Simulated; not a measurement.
# BeCl: which structure is lowest, part 4 of 4

Aim: relax 2 candidate structures of BeCl by the same steps and rank them by energy.

DFT PBE, scalar-relativistic, plane waves, PAW. The steps go on from the part before.

**8. Relaxing again on a mesh for the new cell (candidate B)**

Contents of input.yaml:

```yaml
crystal:
  lattice:
    - [8.0732589005, 0.0, 0.0]
    - [0.0, 3.0577598698, 0.0]
    - [0.0, 0.0, 5.6107120187]
  atoms:
    - { symbol: Be, position: [0.8908339408, 0.25, 0.4317708381] }
    - { symbol: Be, position: [0.6091660592, 0.75, 0.9317708381] }
    - { symbol: Be, position: [0.3908339408, 0.25, 0.0682291619] }
    - { symbol: Be, position: [0.1091660592, 0.75, 0.5682291619] }
    - { symbol: Cl, position: [0.1846007552, 0.25, 0.8310791507] }
    - { symbol: Cl, position: [0.3153992448, 0.75, 0.3310791507] }
    - { symbol: Cl, position: [0.6846007552, 0.25, 0.6689208493] }
    - { symbol: Cl, position: [0.8153992448, 0.75, 0.1689208493] }
basis:
  ecutwfc: 420
kpoints:
  mp_grid: { grid: [6, 12, 8] }
hamiltonian:
  xc: pbe
scf:
  occupations: { method: gaussian, width: 0.1 }
output:
  forces: true
  stress: true
  eigenvalues: true
relax:
  adjacent_minimum: "off"
  f_tol: 0.01
  max_steps: 80
  cell: { stress_tol: 0.05 }
```

On the command line:

```bash
$ dft run input.yaml --threads 1 --pin off --max-ram 2560MiB --backend cpu --events-out ev --progress --plain --runs-dir out
```

The log of the run:

```text
Warning: RAYON_NUM_THREADS=1 ignored (pool sized by the plan → 1); use --threads N
Engine: dft, x86_64-unknown-linux-gnu
Pseudopotentials: kind: paw
Pseudopotential: Be, paw, valence charge 2, recommended cutoff 420 eV (normal), Be.paw
Pseudopotential: Cl, paw, valence charge 7, recommended cutoff 420 eV (normal), Cl.paw
Functional definition: PBE
  parameter kappa = 0.804
  parameter beta = 0.06672455060314922
  exchange = pbe_x(kappa = kappa, mu = beta*pi^2/3)
  correlation = pbe_c(beta = beta)
Crystal: 8 atoms, lattice volume = 138.507 Å³
Basis set: ecut = 420 eV, 2711 PW (Γ), exchange–correlation on 108×48×80 points (8 copies of the dense FFT grid, shifted against one another)
Bands: 26, of which v1, the nominal top of the filled ones, is band 18 counted from 1 (17 counted from 0)
Symmetry: 8 space group operations
Space group: Pnma (ITA 62), of the structure as read, at distance tolerance 5.2e-5 Å
k-points: 140 of 576
Non-local potential: Be, projectors of the file, l = 0: 2, l = 1: 2, l = 2: 1
Non-local potential: Cl, projectors of the file, l = 0: 2, l = 1: 2, l = 2: 2
PAW form: soft (Blöchl's): semilocal exchange-correlation on the pseudo side does not see the compensation charge
PAW one-centre angular grid: Be, 110 points (default); XC on 64 Gauss nodes
PAW one-centre angular grid: Cl, 110 points (default); XC on 64 Gauss nodes
Initial density: superposition of atomic densities (neutral atoms: chi_scale 0, normalization atom), corrected by the library's trained network
Initial wavefunctions: pseudopotential atomic-orbital guess
Functional: x = pbe(κ = 0.804, μ = 0.2195149727645171), c = pbe(β = 0.06672455060314922)
SCF iter   1: F=—  HF=-4692.331095 eV  |F-HF|=—  |Δ(HF+E_count)|=         —  Δρ=3.43e-3  dr2=1.41e-2  ethr=1.77e-3  ⟨swp⟩=8.2  Hψ=21560  notcnv=0  defer=21
preconditioner: auto → Kerker (q_TF=auto, 2.180 Å⁻¹)  [metal: Δε(μ)=0.008 eV  Ē_g=11.686 eV  σ=0.100 eV  W_gap=0.05  n_scr=16 (ndim 8)  ℏωp=18.9 eV  f_vac=0.001  D(μ)=0.74/eV (n_scr^D=2)]
SCF iter   2: F=—  HF=-4692.328972 eV  |F-HF|=—  |Δ(HF+E_count)|=   2.12e-3  Δρ=1.93e-3  dr2=4.96e-3  ethr=3.92e-5  ⟨swp⟩=1.6  Hψ=5879  notcnv=0  defer=33
SCF iter   3: F=—  HF=-4692.328433 eV  |F-HF|=—  |Δ(HF+E_count)|=   5.40e-4  Δρ=3.20e-4  dr2=1.81e-4  ethr=1.38e-5  ⟨swp⟩=2.8  Hψ=6167  notcnv=0  defer=33
SCF iter   4: F=—  HF=-4692.328446 eV  |F-HF|=—  |Δ(HF+E_count)|=   1.30e-5  Δρ=8.19e-5  dr2=2.44e-5  ethr=5.02e-7  ⟨swp⟩=2.6  Hψ=5318  notcnv=0  defer=33
SCF iter   5: F=—  HF=-4692.328646 eV  |F-HF|=—  |Δ(HF+E_count)|=   2.00e-4  Δρ=2.66e-5  dr2=2.43e-6  ethr=6.77e-8  ⟨swp⟩=2.5  Hψ=5272  notcnv=0  defer=33
SCF iter   6: F=—  HF=-4692.328646 eV  |F-HF|=—  |Δ(HF+E_count)|=   8.73e-7  Δρ=1.01e-5  dr2=3.61e-7  ethr=6.75e-9  ⟨swp⟩=2.3  Hψ=5118  notcnv=0  defer=33
SCF iter   7: F=-4692.328647 eV  HF=-4692.328647 eV  |F-HF|=1.27e-8  |Δ(HF+E_count)|=   1.76e-7  Δρ=2.88e-6  dr2=1.81e-8  ethr=2.78e-10  ⟨swp⟩=9.1  Hψ=16732  notcnv=0
SCF 1 converged in 7 iterations: F = -4692.328647 eV  dr2 = 1.81e-8
relax step   1: F+E_penalty+E_count = -4692.32864664 eV  Δ(F+E_penalty+E_count) = +0.000e0 eV  max|allowed force component| = 4.225e-3 eV/Å  Δτ_max = 0.0000 Å  P = +0.011 GPa  Ω = 138.507 Å³  (7 SCF iters, dr2 threshold 1.00e-7 eV, accepted)
Initial density: handed on by an earlier stage of this run
Initial wavefunctions: pseudopotential atomic-orbital guess (no wavefunctions were taken with the density)
iter 1 solved again at ethr=2.21e-7 eV; its pass at ethr=3.10e-3 eV (dr2=7.97e-5 eV) is discarded
SCF iter   1: F=—  HF=-4692.328452 eV  |F-HF|=—  |Δ(HF+E_count)|=         —  Δρ=3.15e-6  dr2=1.88e-8  ethr=2.21e-7  ⟨swp⟩=3.0  Hψ=30220  notcnv=0
eigensolver tolerance schedule: the retry pair's looser diagonalisation over-reported the residual by 4249.30 of it (diagonalisation noise at 0.44 of the residual, at the tolerance the schedule requests for it); recorded, not acted on — ethr = c·dr2/N_el stays at c = 1.0e-1
preconditioner: auto → Kerker (q_TF=auto, 2.180 Å⁻¹)  [metal: Δε(μ)=0.008 eV  Ē_g=11.694 eV  σ=0.100 eV  W_gap=0.05  n_scr=16 (ndim 8)  ℏωp=18.9 eV  f_vac=0.000  D(μ)=0.74/eV (n_scr^D=2)]
SCF iter   2: F=—  HF=-4692.328647 eV  |F-HF|=—  |Δ(HF+E_count)|=   1.95e-4  Δρ=2.10e-6  dr2=1.06e-8  ethr=5.21e-11  ⟨swp⟩=2.9  Hψ=7275  notcnv=0
SCF iter   3: F=—  HF=-4692.328647 eV  |F-HF|=—  |Δ(HF+E_count)|=   7.38e-9  Δρ=9.39e-7  dr2=1.95e-9  ethr=2.95e-11  ⟨swp⟩=2.0  Hψ=5409  notcnv=0
SCF iter   4: F=—  HF=-4692.328647 eV  |F-HF|=—  |Δ(HF+E_count)|=  7.52e-10  Δρ=6.37e-7  dr2=2.93e-10  ethr=5.41e-12  ⟨swp⟩=2.0  Hψ=5517  notcnv=0
SCF iter   5: F=-4692.328647 eV  HF=-4692.328647 eV  |F-HF|=1.55e-11  |Δ(HF+E_count)|=  4.47e-10  Δρ=1.12e-7  dr2=1.96e-11  ethr=1.00e-12  ⟨swp⟩=5.3  Hψ=13978  notcnv=0
SCF 2 converged in 5 iterations: F = -4692.328647 eV  dr2 = 1.96e-11
relax step   2: F+E_penalty+E_count = -4692.32864664 eV  Δ(F+E_penalty+E_count) = -3.632e-9 eV  max|allowed force component| = 4.230e-3 eV/Å  Δτ_max = 0.0000 Å  P = +0.011 GPa  Ω = 138.507 Å³  stress off target by 4.94e-2 GPa  SCF on the basis re-selected at this cell (its energy is not comparable with the rows above)  (5 SCF iters)
basis re-selected at this cell: Δ(F+E_penalty+E_count) = -3.632e-9 eV, ΔP = +0.000 GPa vs the last step (what re-selecting the basis moved, of the pressure what is left beyond the Pulay correction that the steps carried, after the strain that the cell walked since its last selection, with what the two solves' SCF thresholds leave and, on support functions, any second-order correction that the steps lacked; it is no measure of the basis error at this ecutwfc). This SCF's stress stands 4.94e-2 GPa from its target on what of the cell is left free (relax.cell.stress_tol is 5.00e-2 GPa) and its largest allowed force component is 4.23e-3 eV/Å (relax.f_tol is 1.00e-2 eV/Å): within both
SCF converged after 5 iterations
Free energy (F): -4692.328647 eV
Harris-Foulkes:  -4692.328647 eV  (|F-HF|=1.55e-11)
Internal energy: -4692.324939 eV  (E = F + TS)
E sigma→0 (E₀):  -4692.326793 eV
Entropy (-TS):   -0.003708 eV (-0.463 meV/atom)
Fermi energy:    5.354434 eV
--- Per-component energies (eV) ---
  E_band       = -88.761903
  E_kinetic    = 716.661553
  E_local      = -1035.838678  (includes V_loc(G=0)·N_el)
  E_nonlocal   = 132.249319
  E_hartree    = 327.830226
  E_xc         = -502.461271
  E_vxc        = -564.919771  (∫ρ·V_xc dr)
  E_paw        = -2874.715390  (= ΣΔE_a)
  E_vpaw       = 7.424898  (= ΣTr[D̂ρ^β])
  E_aug_tail   = 0.000360  (compensation charges beyond the density's cutoff)
  E_ewald      = -1456.051057
  E_smearing   = -0.003708  (= −TS)
  E_closure    = 0.000000  (closes the sum)
  Σ components = -4692.328647   (vs F -4692.328647, Δ=0.00e0)
--- Forces (eV/Å), atoms counted from 1 ---
  atom   1  Be     0.00422980    -0.00000000    -0.00116328
  atom   2  Be    -0.00422980     0.00000000    -0.00116328
  atom   3  Be     0.00422980    -0.00000000     0.00116328
  atom   4  Be    -0.00422980     0.00000000     0.00116328
  atom   5  Cl    -0.00063870    -0.00000000    -0.00074917
  atom   6  Cl     0.00063870     0.00000000    -0.00074917
  atom   7  Cl    -0.00063870    -0.00000000     0.00074917
  atom   8  Cl     0.00063870     0.00000000     0.00074917
  max |Σ_I F_I| component: 2.49e-18 eV/Å
--- Stress (GPa, compression-positive) ---
        0.049394       0.000000       0.000000
        0.000000      -0.020412       0.000000
        0.000000       0.000000       0.005252
  P = ⅓ Tr σ = 0.0114 GPa (0.114 kbar)
--- Band table (eV; the first three rows and the last of 140) ---
  k-point 0: bands = ["-12.6801", "-12.5143", "-11.8070", "-11.7851", "-3.2725", "-2.7635", "-1.2415", "-1.1186", "-0.7043", "0.4150", "0.5218", "1.3191", "1.3425", "1.5050", "2.1739", "2.2167", "2.6063", "4.3993", "6.9223", "8.6350", "9.5271", "9.7774", "10.1476", "10.3231", "10.4088", "10.6124"]
  k-point 1: bands = ["-12.6518", "-12.4892", "-11.8487", "-11.8139", "-3.2190", "-2.6926", "-1.4097", "-1.0065", "-0.7526", "0.4330", "0.6350", "1.1740", "1.3711", "1.5281", "2.1454", "2.1776", "2.6486", "4.2380", "7.1372", "8.5976", "9.5418", "9.8458", "10.0984", "10.3280", "10.4639", "10.5759"]
  k-point 2: bands = ["-12.5695", "-12.4167", "-11.9591", "-11.8990", "-3.0722", "-2.4720", "-1.7785", "-0.9225", "-0.6983", "0.4854", "0.7257", "0.9539", "1.4540", "1.5946", "2.0625", "2.0727", "2.7158", "3.8781", "7.6441", "8.6609", "9.5978", "9.7352", "10.0424", "10.3378", "10.5512", "10.6607"]
  k-point 139: bands = ["-11.4214", "-11.4214", "-11.4214", "-11.4214", "-2.5940", "-2.5940", "-2.5940", "-2.5940", "-0.6256", "-0.6256", "-0.6256", "-0.6256", "0.9472", "0.9472", "0.9472", "0.9472", "5.3551", "5.3551", "5.3551", "5.3551", "8.9425", "8.9425", "8.9425", "8.9425", "10.2036", "10.2036"]
--- Relaxed structure (1 steps of the walk, 1 accepted, 1 SCFs on fresh bases) ---
  F+E_penalty+E_count = -4692.32864664 eV   max|allowed force component| = 4.230e-3 eV/Å   (the final SCF, on the basis selected at the relaxed cell)
  cell:  # Å, volume = 138.5065 Å³
    - [8.0732589005, 0.0, 0.0]
    - [0.0, 3.0577598698, 0.0]
    - [0.0, 0.0, 5.6107120187]
  atoms:
    - { symbol: Be, position: [0.8908339408, 0.24999999999999994, 0.43177083809999994] }
    - { symbol: Be, position: [0.6091660592, 0.7499999999999999, 0.9317708380999999] }
    - { symbol: Be, position: [0.3908339408, 0.24999999999999994, 0.0682291619] }
    - { symbol: Be, position: [0.1091660592, 0.7499999999999999, 0.5682291619] }
    - { symbol: Cl, position: [0.18460075519999997, 0.24999999999999994, 0.8310791507] }
    - { symbol: Cl, position: [0.3153992448, 0.7499999999999999, 0.3310791507] }
    - { symbol: Cl, position: [0.6846007552, 0.24999999999999994, 0.6689208493] }
    - { symbol: Cl, position: [0.8153992448, 0.7499999999999999, 0.1689208493] }
```

Run time: 54 s. Hardware: 1 thread of Intel Xeon Platinum 8488C (Sapphire Rapids), shared host; peak memory 0.69 GiB.

Relaxation path:

```csv
step,energy from step 1 (eV/cell),largest force component (eV/Å),pressure (GPa),volume (Å³)
1,0.0000,0.0042,0.01,138.51
2,0.0000,0.0042,0.01,138.51
```

Step 1 is the start. Step 2 repeats the geometry before it on a plane-wave basis chosen anew for that cell, so its energy need not be comparable with the rows above.

|  | before | after | change |
| --- | --- | --- | --- |
| a (Å) | 8.073 | 8.073 | 0.0 % |
| b (Å) | 3.058 | 3.058 | 0.0 % |
| c (Å) | 5.611 | 5.611 | 0.0 % |
| volume (Å³/atom) | 17.31 | 17.31 | 0.0 % |
| shortest distance (Å) | 2.131 | 2.131 | 0.0 % |
| space group (0.01 Å) | Pnma | Pnma | same |

The run keeps the 8 symmetry operations of the start, so it could not have lowered the symmetry.

**9. Variant: mp_grid.shift [0.5, 0.5, 0.5], occupations.method methfessel_paxton, occupations.width 0.001**

input.yaml, as its differences from that of step 8:

```diff
@@ -17,3 +17,3 @@
 kpoints:
-  mp_grid: { grid: [6, 12, 8] }
+  mp_grid: { grid: [6, 12, 8], shift: [0.5, 0.5, 0.5] }
 hamiltonian:
@@ -21,11 +21,6 @@
 scf:
-  occupations: { method: gaussian, width: 0.1 }
+  occupations: { method: methfessel_paxton, width: 0.001 }
 output:
   forces: true
+  eigenvalues: true
   stress: true
-  eigenvalues: true
-relax:
-  adjacent_minimum: "off"
-  f_tol: 0.01
-  max_steps: 80
-  cell: { stress_tol: 0.05 }
```

On the command line:

```bash
$ dft run input.yaml --threads 1 --pin off --max-ram 2560MiB --backend cpu --events-out ev --progress --plain --runs-dir out
```

The log of the run, shortened:

```text
Warning: RAYON_NUM_THREADS=1 ignored (pool sized by the plan → 1); use --threads N
[...]
[... 4 set-up lines as earlier in the session ...]
[...]
Crystal: 8 atoms, lattice volume = 138.507 Å³
[...]
  atom   5  Cl    -0.00000735    -0.00000000    -0.00360319
  atom   6  Cl     0.00000735     0.00000000    -0.00360319
  atom   7  Cl    -0.00000735    -0.00000000     0.00360319
  atom   8  Cl     0.00000735     0.00000000     0.00360319
[...]
--- Stress (GPa, compression-positive) ---
        0.177948       0.000000       0.000000
        0.000000      -0.043061       0.000000
        0.000000       0.000000       0.056982
  P = ⅓ Tr σ = 0.0640 GPa (0.640 kbar)
--- Band table (eV; the first three rows and the last of 72) ---
[... band rows left out ...]
[...]
```

It took 14 s on 1 thread of Intel Xeon Platinum 8488C (Sapphire Rapids), shared host; peak memory 0.51 GiB.

| run | ending | energy change | pressure (GPa) | gap (eV) | force (eV/Å) | cycles | time |
| --- | --- | --- | --- | --- | --- | --- | --- |
| step 8 | converged | 0 | 0.0 | 0.00 | 0.00 | - | 54 s |
| variant | converged | -1.1 meV/atom (σ→0) | 0.1 | 0.24 | 0.02 | 6 | 14 s |

Changing the k-point mesh and smearing moves the energy by -1.1 meV/atom (σ→0 values), and a gap of 0.24 eV opens on the mesh. More than one kind of setting changed, and this run alone doesn't tell their shares apart. A gap read on a mesh depends on which points the mesh holds, and a coarse mesh shifts the density too.

**10. What came out**

The summary covers parts 1 to 4.

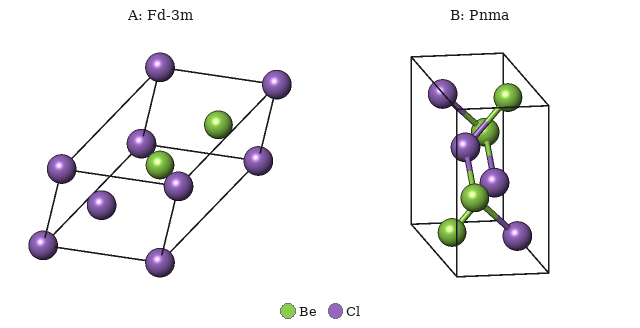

The relaxed structures, one cell each, at one scale.

Formation energies count from the elements, computed with the same settings in runs not shown here.

```
candidate                             start  space group at the end  atoms  volume (Å³/atom)  energy above the lowest (meV/atom)  gap on the mesh (eV)  formation energy (eV/atom)
        B          MnAs type (Pnma, No. 62)                    Pnma      8             17.31                                 0.0                  0.00                      -0.436
        A  NaTl (B32) type (Fd-3m, No. 227)                   Fd-3m      4             17.57                              1409.9                  0.00                      +0.974
```

**Reading.** B (Pnma) is lowest, 1410 meV/atom under A. Other structures, not tried here, may lie lower. With -0.44 eV/atom the lowest lies under the elements, which doesn't yet make it stable against other compounds of them. The final runs have no spin polarisation, so no magnetic state was tried and one may lie lower.
